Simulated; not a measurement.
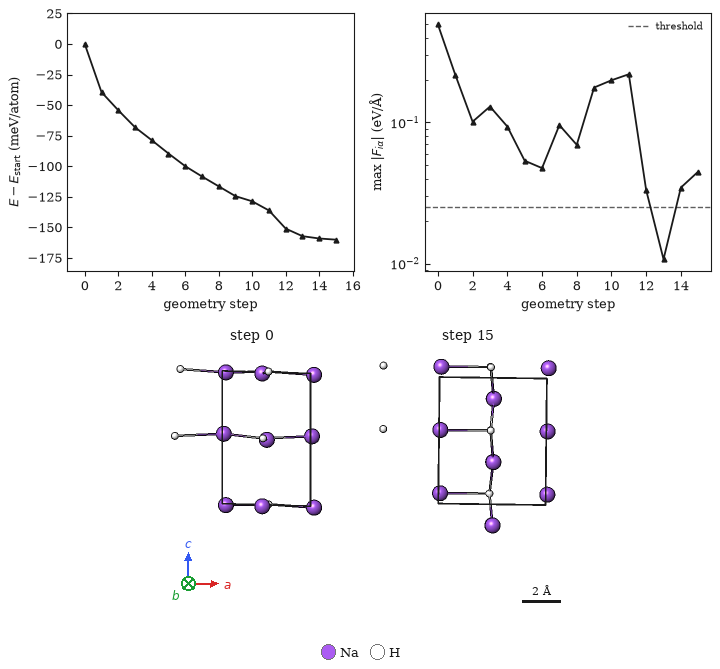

First and last geometry of a relaxation of crystalline Na₂H (a generated structure, set up in P1) (coarse preliminary run), with the history of the run. Style: ball-and-stick. Shown: the cell of the calculation, along the b axis.

Computed with DFT PBE, scalar-relativistic, plane waves, PAW. Settings: plane-wave cutoff 420 eV; k-point mesh 6 × 6 × 4; occupations gaussian; smearing width 0.2 eV; no spin polarisation; cell and atoms relaxed; force threshold 0.025 eV/Å; at most 60 steps.

> Read the history and describe the run.

The run was cut off at its time limit before the relaxation converged, so the last structure is only a point on the way. A Na atom moves most relative to the cell: 1.09 Å along [1 0 −3]. By element the largest moves are Na 1.09 Å, H 0.61 Å. Cell: a 4.692 → 5.709 Å (+21.7 %), b 4.643 → 3.367 Å (−27.5 %), c 7.064 → 6.731 Å (−4.7 %), α 90.2° → 89.9°, β 91.6° → 90.2°, γ 89.3° → 89.9°. Volume −15.9 %. Near-neighbour distances that change, for instance: H–Na 4.213 → 2.387 Å, H–Na 4.156 → 2.381 Å, H–Na 4.130 → 2.384 Å, H–Na 4.107 → 2.383 Å. New near contacts form: H–Na (4.11 → 2.38 Å), H–Na (4.13 → 2.38 Å), H–Na (4.16 → 2.38 Å), H–Na (4.21 → 2.39 Å). The space group stays P1 (No. 1). The energy falls by 160 meV per atom in 15 geometry steps. Largest force component: 0.49 eV/Å at the start, 0.045 eV/Å at the end. Pressure: 0.29 GPa at the start and −0.08 GPa at the end.

Timing: the PBE cell relaxation behind this (6 atoms in its input) was stopped at its time limit after 5.3 min of wall time on one thread of Intel Xeon Platinum 8259CL (Skylake/Cascade Lake), with a peak memory of 0.59 GiB. Launch command: `dft run input.yaml --threads 1 --pin off --max-ram 2048MiB --backend cpu --events-out ev --progress --plain --runs-dir out`. The host was shared with other jobs. The program was a development build.
